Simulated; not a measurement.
# W2NOS MXene bilayer, AA: dipole of the cell against applied field, fitted and tested on a withheld row

System: W2NOS MXene bilayer, AA, 2 S, 4 W, 2 N and 2 O in the cell. Cell as run: a = 2.921, b = 2.921, c = 32.276 Å, angles 90.0, 90.0, 120.0°, 10 atoms. From the study “W2NOS MXene bilayer (AA) in a perpendicular field”.

Method: plane-wave DFT, PBE-D3(BJ), built-in PAW; response to a field along the normal, atoms held. The program's warnings: xc potential rough in thin density. There is no gap over 0.03 eV, with or without the field. The first relaxation ran with spin and lost its moment, and the later runs have none; other magnetic states were not tried. Spin-orbit coupling is left out, which matters for the bands of elements this heavy.

Computed values, one withheld:

```tsv
applied field (V/Å)	dipole of the cell (e·Å)
-0.25	-0.2129
-0.03	-0.0706
0	-0.0512
0.03	-0.0318
0.15	?
0.25	0.1107
```

Q: Choose a law, fit it, and give the withheld dipole of the cell (applied field = 0.15 V/Å).

**Law.** In a weak field the induced dipole is proportional to the field, so the points should lie on a straight line whose intercept is the permanent dipole. In symbols, p = c0 + c1 F, with dipole of the cell in e·Å.

**Fit.** Least squares on 5 rows: the means are 0 for F and -0.05116 for the value; the sums about the means are Sxx = 0.1268 and Sxy = 0.082064. So c1 = Sxy/Sxx = 0.647192 and c0 = -0.05116 − c1 × 0 = -0.05116.

```tsv
applied field (V/Å)	computed	fit	computed − fit
-0.25	-0.2129	-0.21296	0.00006
-0.03	-0.0706	-0.07058	-0.00002
0	-0.0512	-0.05116	-0.00004
0.03	-0.0318	-0.03174	-0.00006
0.25	0.1107	0.11064	0.00006
```

The slope, 0.647 e Å²/V, is the response of the cell; times 14.40 eV Å it is a polarisability volume α of 9.32 Å³. Over the cell's area of 7.387 Å², 4πα/A = 15.9 Å, which in a slab model is d (1 − 1/ε).

**Prediction.** At applied field = 0.15 V/Å the law predicts 0.04592 e·Å. The computed value is 0.0459 e·Å, within one unit of its last digit of the prediction. The row lies between fitted rows, so this is an interpolation. The miss is of the size of the rounding of the printed values.

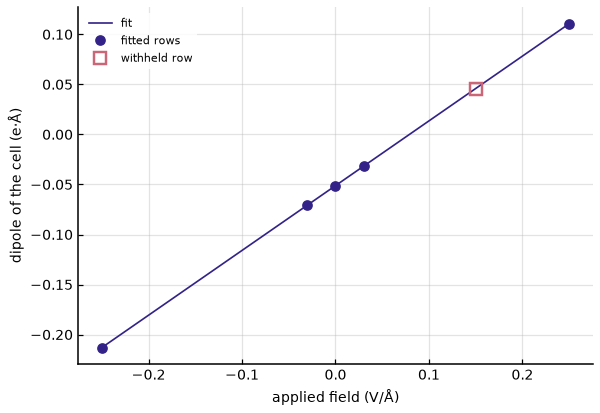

The rows, the fitted law and the withheld row.

Wall times in the study that this comes from, which may hold more runs than are used here (PBE-D3(BJ), W2SNO, 10 atoms, k-mesh 18×18×1, cutoff 420 eV), all on 4 threads of Arm Neoverse V1, shared host:

| run | runs | wall time |
| --- | --- | --- |
| SCF, bands and DOS | 2 | 49 to 53 s each |
| SCF and bands | 4 | 31 to 32 s each |

[Logs are printed without paths, hosts, clocks, repeated set-up lines and the standing remarks that a program may print on its own settings, such as how far it seeks lower states.]

[Hosts, paths, dates, database ids (printed as entryN), source tags and the programs' standing remarks are cut or masked in the printed files.]

[Maps of the electrostatic potential energy from the program leave out the sawtooth potential of an applied field or a dipole correction, so their vacuum need not be flat; planar profiles and work functions include it.]
